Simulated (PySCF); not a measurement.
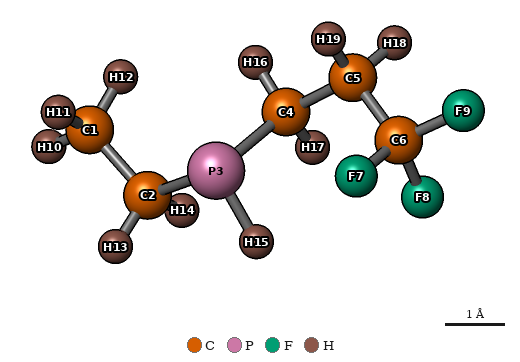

C₅H₁₀F₃P, before the relaxation. Style: ball-and-stick. Shown at a tilt.

The start comes from GFN2-xTB. Its atoms were then displaced at random by about 0.01 Å.

Method: PySCF 2.14.0, density-fitted response routines, PBE0-D3(BJ)/def2-SVP geometry optimisation, gas phase.

```xyz
19

C     2.9068    0.6168   -0.1202
C     1.9950   -0.3935   -0.8137
P     0.2581    0.2497   -1.1395
C    -0.3914   -0.0590    0.5780
C    -1.8670    0.4196    0.7102
C    -2.7871   -0.2640   -0.2620
F    -2.5481    0.1017   -1.5281
F    -2.6455   -1.5995   -0.2331
F    -4.0781    0.0022    0.0081
H     3.8998    0.2627   -0.0163
H     2.9060    1.5596   -0.6956
H     2.5211    0.8797    0.8775
H     2.3923   -0.6229   -1.8008
H     1.9344   -1.3075   -0.2178
H    -0.1734   -0.9624   -1.6868
H     0.1920    0.5112    1.2977
H    -0.3553   -1.1126    0.8276
H    -2.2574    0.2361    1.7307
H    -1.9329    1.4891    0.5201
```

Question: What does the optimiser find from here?

Answer: Over 7 geometry steps the energy falls by 0.181 eV. The atom that moves furthest after the best rigid fit is F8 (0.33 Å). By element the largest moves are F 0.33 Å, H 0.26 Å, C 0.15 Å, P 0.14 Å. Some distances before and after: C1–H10 1.059 → 1.101 Å, C4–C5 1.557 → 1.522 Å, P3–H15 1.398 → 1.426 Å, C4–H17 1.083 → 1.102 Å. Among the angles between lasting bonds that change: P3–C4–C5 111.0° → 115.5°, P3–C4–H16 109.6° → 105.4°, C2–P3–H15 93.2° → 96.6°. The run took 2.3 min on 1 thread of Intel(R) Xeon(R) Platinum 8559C, on a shared host.

The structure at the end:

```xyz
19

C     2.9272    0.5907   -0.0415
C     2.0462   -0.3542   -0.8459
P     0.3497    0.3426   -1.1774
C    -0.4337   -0.0184    0.4818
C    -1.8751    0.4438    0.6394
C    -2.8724   -0.3443   -0.1685
F    -2.7060   -0.1687   -1.4853
F    -2.7741   -1.6588    0.0676
F    -4.1231    0.0229    0.1255
H     3.9415    0.1801    0.0820
H     3.0177    1.5704   -0.5361
H     2.5254    0.7682    0.9689
H     2.4953   -0.5369   -1.8363
H     1.9666   -1.3364   -0.3502
H    -0.1579   -0.7901   -1.8804
H     0.1758    0.5298    1.2175
H    -0.3494   -1.0877    0.7338
H    -2.1923    0.3539    1.6897
H    -1.9922    1.5001    0.3512
```

After the run, drawn alike:

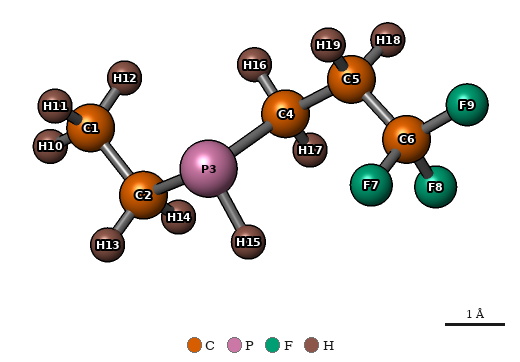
